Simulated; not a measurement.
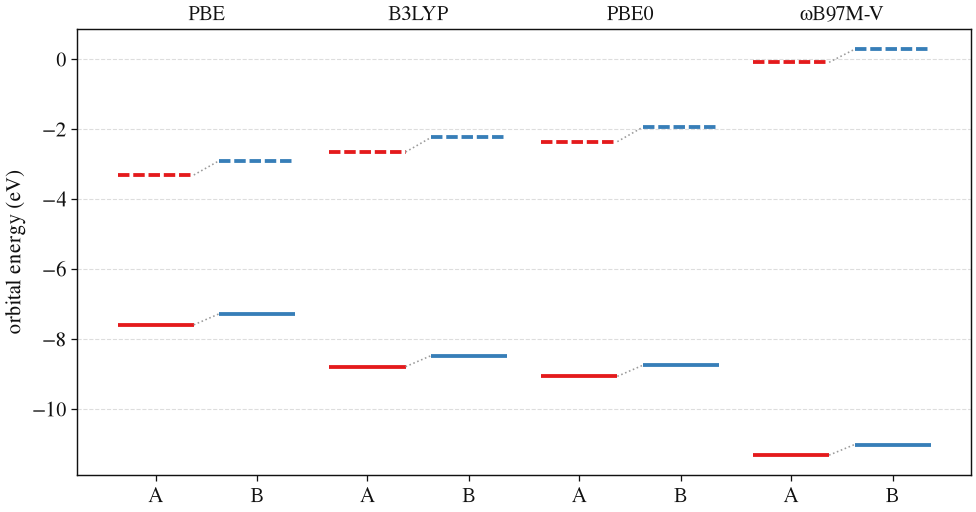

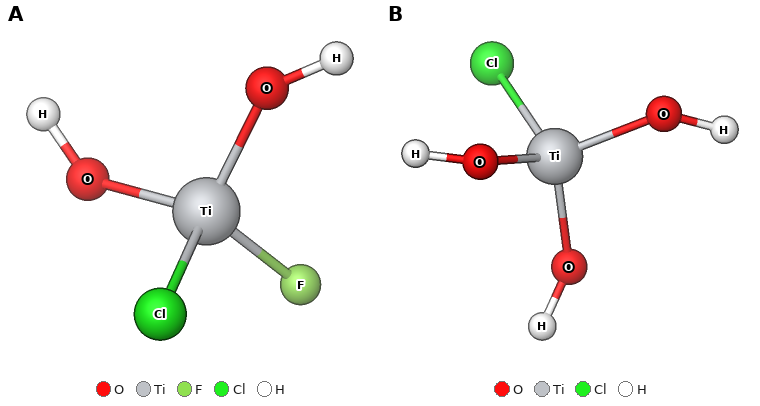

One change: A, TiH₂O₂ClF (SMILES [OH][Ti]([OH])([F])[Cl]), becomes B, TiH₃O₃Cl (SMILES [OH][Ti]([OH])([OH])[Cl]). F on Ti is replaced by OH. HOMO (solid) and LUMO (dashed) computed in def2-TZVPP at PBE0-D4/def2-TZVP geometries, both minima by their frequencies, gas phase. Empty levels above zero depend strongly on the basis.

Q: What does the change do to HOMO and LUMO?

A: PBE: the HOMO rises by 0.32 eV, the LUMO rises by 0.41 eV, and the separation goes from 4.28 to 4.38 eV. B3LYP: the HOMO rises by 0.32 eV, the LUMO rises by 0.42 eV, and the separation goes from 6.14 to 6.24 eV. PBE0: the HOMO rises by 0.31 eV, the LUMO rises by 0.41 eV, and the separation goes from 6.71 to 6.81 eV. ωB97M-V: the HOMO rises by 0.30 eV, the LUMO rises by 0.37 eV, and the separation goes from 11.23 to 11.30 eV.

Q: Do the functionals agree on the effect?

A: They agree on the direction for both levels; the HOMO shift lies between 0.30 and 0.32 eV and the LUMO shift between 0.37 and 0.42 eV, while the separations themselves differ by up to 6.9 eV between functionals.
